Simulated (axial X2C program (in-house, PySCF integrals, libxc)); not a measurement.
## Relativistic diatomic calculation for PdF⁺

System: PdF⁺. The reference is closed-shell PdF⁺; the roots are vertical excitation energies. The distance is the PBE0 minimum at charge 1.
Method: EOM-EE-CCSD, two-component X2C with atomic mean-field Coulomb and Gaunt terms, Pd dyall-acv3z, F dyall-av3z (cores contracted) (axial X2C program (in-house, PySCF integrals, libxc)).

**Key numbers**

- outcome: converged
- HF energy of the reference PdF⁺: −5139.94394 hartree
- MP2 energy of the reference PdF⁺: −5140.53584 hartree
- CCSD energy of the reference PdF⁺ (with the MP2 share of the virtual spinors left out of the coupled-cluster step): −5140.53463 hartree
- CCSD(T) energy of the reference PdF⁺: −5140.55078 hartree
- T1 diagnostic (spinor form; for a closed shell √2 times the usual value): 0.062
- hardware: 1 thread of Arm Neoverse V2, 24 GiB of memory available, shared host
- wall time: 73 s
- peak memory: 0.97 GiB

**Input file**
```
{"zs": [46, 9], "q": 1, "bas": ["dyall-acv3z", "dyall-av3z"], "r0": 1.84, "eom": "ee", "thr": -2.0, "nmax": 88}
```

The line is the task of a batch: nuclear charges, charge, bases, a first guess of the distance and further settings. This report covers the levels named above. The log is that of the reference distance 1.83 Å.

Launched within a batch (the task file carries these settings):
```bash
python <driver script> task.json out
```

**Log**
```
two-component X2C + atomic mean field  HF
basis functions 213  fitting functions 1014  grid points 5076
iter        total energy     max residual
   1      -5139.400810010     3.31e+00
   2      -5139.937715879     2.97e-02
   3      -5139.940434227     4.04e-02
   4      -5139.943368275     6.60e-03
   5      -5139.943793581     3.31e-03
   6      -5139.943905947     1.25e-03
   7      -5139.943919930     4.17e-04
   8      -5139.943924131     4.22e-04
   9      -5139.943928497     3.73e-04
  10      -5139.943932222     2.84e-04
  11      -5139.943936054     2.59e-04
  12      -5139.943938408     2.25e-04
  13      -5139.943939400     1.09e-04
  14      -5139.943939615     3.25e-05
  15      -5139.943939645     9.38e-06
  16      -5139.943939648     4.13e-06
  17      -5139.943939649     9.20e-07
converged
one-electron -7309.56291147  Coulomb 2205.12269631  exact exchange -152.59295951  xc functional 0.00000000  nuclear repulsion 119.71550018  atomic mean-field constant -2.62626515
correlated 16  virtual 306  natural virtual 88  E(MP2) -0.591897034  MP2 remainder -0.121678383
iter   CCSD correlation   residual
   1     -0.442157166   2.00e-01
   2     -0.457736823   1.37e-01
   3     -0.467080348   5.55e-02
   4     -0.468604276   2.54e-02
   5     -0.468709160   1.08e-02
   6     -0.468868905   5.72e-03
   7     -0.468978441   3.11e-03
   8     -0.468971997   1.74e-03
   9     -0.469036607   9.70e-04
  10     -0.469010684   5.56e-04
  11     -0.469018228   3.78e-04
  12     -0.469014856   2.49e-04
  13     -0.469013606   1.81e-04
  14     -0.469013398   1.52e-04
  15     -0.469012315   1.36e-04
  16     -0.469011503   1.19e-04
  17     -0.469010835   9.96e-05
  18     -0.469010877   7.65e-05
  19     -0.469011904   5.63e-05
  20     -0.469012276   3.64e-05
  21     -0.469012914   2.08e-05
  22     -0.469012506   1.34e-05
  23     -0.469012507   8.83e-06
(T) -0.01615372016404441  T1 0.0618  D1 0.1686  max T2 0.084
EOM-EE-CCSD roots
2*Omega      energy/Eh   energy/eV  one-particle weight
    0       0.01804925      0.4911      0.949
    0       0.02239373      0.6094      0.941
    0       0.12214413      3.3237      0.937
    0       0.13724329      3.7346      0.886
    0       0.14543776      3.9576      0.911
    2       0.01299004      0.3535      0.953
    2       0.03703942      1.0079      0.945
    2       0.05064043      1.3780      0.963
    2       0.12320336      3.3525      0.937
    4       0.01302105      0.3543      0.949
    4       0.04068194      1.1070      0.971
    4       0.08751273      2.3813      0.958
    6       0.03442427      0.9367      0.971
```

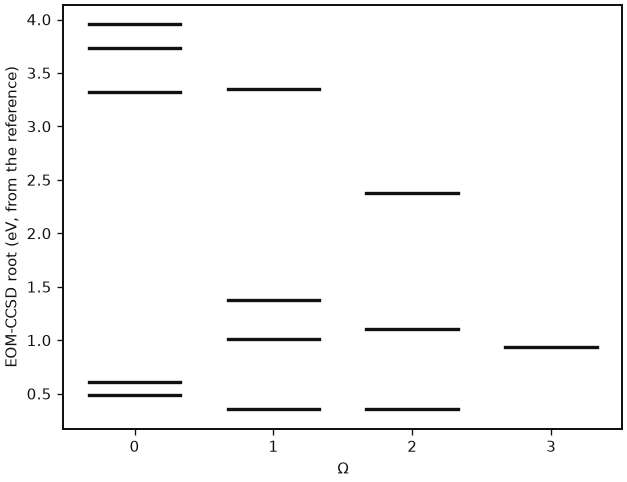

EOM-CCSD roots by Ω at 1.83 Å. The lowest has Ω = 1 and lies at 0.353 eV, with one-particle weight 0.95.
